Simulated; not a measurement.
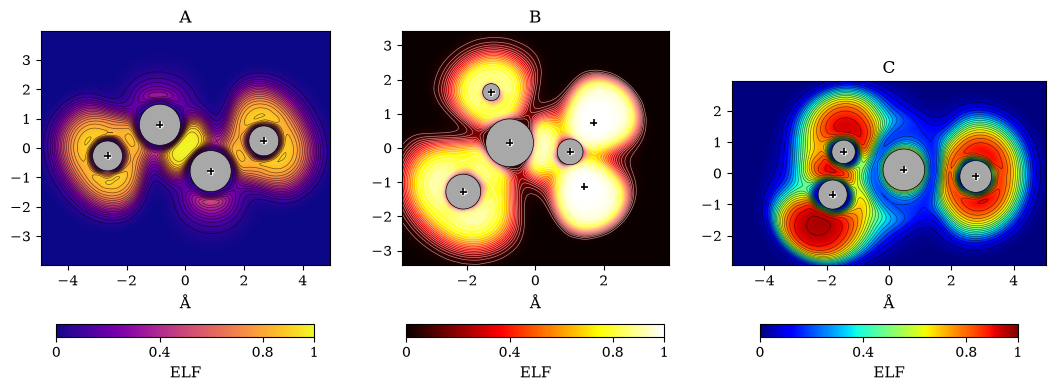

The ELF of 3 systems, each on a plane through atoms (crosses mark nuclei in the plane; grey discs cover the cores).

Level of theory: isolated molecule in a Gaussian basis; Kohn-Sham density functional theory, functional PBE0.

System 1: Cl2FH3Si2, the plane of atoms Cl1, Si4 and Si5. Geometry: B3LYP-D3(BJ)/def2-SVP.

```xyz
8

Cl    2.2190   -1.2092    1.9302
Cl   -1.1722   -0.8864   -2.1901
F     2.1504    0.6018   -0.4726
Si    1.1185   -0.2152    0.4810
Si    0.0332   -1.8525   -0.7895
H     0.2334    0.7747    1.1413
H     1.0299   -2.7030   -1.4929
H    -0.8208   -2.6956    0.0901
```

System 2: CH2ClFSi (charge +1, doublet), the molecular plane. Geometry: B3LYP-D3(BJ)/def2-SVP.

```json
{"atom": "C", "x (Å)": "-0.2690", "y (Å)": "1.1679", "z (Å)": "3.0012"}
{"atom": "Cl", "x (Å)": "-1.0670", "y (Å)": "2.5338", "z (Å)": "0.0656"}
{"atom": "F", "x (Å)": "-2.5398", "y (Å)": "2.9308", "z (Å)": "2.6748"}
{"atom": "Si", "x (Å)": "-1.3170", "y (Å)": "2.2089", "z (Å)": "1.9909"}
{"atom": "H", "x (Å)": "-0.4760", "y (Å)": "1.0380", "z (Å)": "4.0713"}
{"atom": "H", "x (Å)": "0.5930", "y (Å)": "0.6454", "z (Å)": "2.5688"}
```

System 3: CBClIn (SMILES [Cl][In]1[B]=[C]1) (doublet), the molecular plane. Geometry: PBE0-D3(BJ)/def2-SVP; core potentials replace the inner electrons of In.

```xyz
4

C    -1.6179    0.6872   -1.3041
B    -0.8286   -0.2426   -0.5898
Cl   -5.2800   -1.4937   -0.6547
In   -3.2151   -0.4747   -0.8923
```

Which map belongs to which system?

Panel A is system 1, Cl2FH3Si2: the plane holds Cl and Si. Si–Cl (2.07 Å): the ELF peaks at about 0.85 between the atoms: a polar covalent bond. Panel B is system 2, CH2ClFSi: the plane holds C, Cl, F, Si and H. Si–F (1.58 Å): the ELF peaks at about 0.80 in the valence shell of F, 0.6 Å from its nucleus, and is about 0.55 at the midpoint. Panel C is system 3, CBClIn: the plane holds C, B, Cl and In. C–B (1.41 Å): the ELF peaks at about 0.90 between the atoms, as expected for localised, covalent bonding.

Cost: 3 timed runs behind this (inputs of 4 to 8 atoms) took 6.3 to 20 s of wall time each, on 1 to 2 threads of AMD EPYC 7R43 (Zen 3) or Intel Xeon 6975P-C (Granite Rapids). Launch command of the longest: `dft run input.yaml --threads 1 --pin off --max-ram 2610MiB --events-out events.jsonl --progress --plain --runs-dir runs`. The hosts were shared, so the times are rough. The program was a development build.
